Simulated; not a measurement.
# In₂S₃ and In₂Te₃: how the bands change down the column

In₂S₃ and In₂Te₃ in single layers of one structure, both computed with PBE. They differ in one element alone, S and Te, which stand in one column of the periodic table. Each panel has its zero at its own valence-band top.

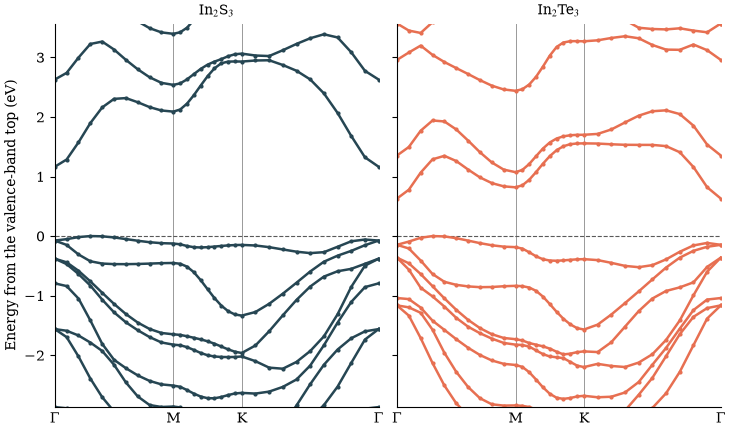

| compound | a (Å) | gap on the path (eV) | kind | valence top | conduction bottom |
| --- | --- | --- | --- | --- | --- |
| In₂S₃ | 3.93 | 1.16 | indirect | between Γ and M (about 30 % of the way from Γ) | Γ |
| In₂Te₃ | 4.40 | 0.63 | indirect | between Γ and M (about 30 % of the way from Γ) | Γ |

From In₂S₃ to In₂Te₃ the gap falls, from 1.16 to 0.63 eV. Both gaps are indirect on this path. Spin–orbit coupling is left out, which matters most for the heaviest of them.

What the underlying runs cost (SCF and bands, PBE, 5 atoms, k-mesh 6×6×1, cutoff 420 eV), all on 4 threads of Arm Neoverse V2, shared host:

| formula | wall time |
| --- | --- |
| In2S3 | 7 s |
| In2Te3 | 16 s |
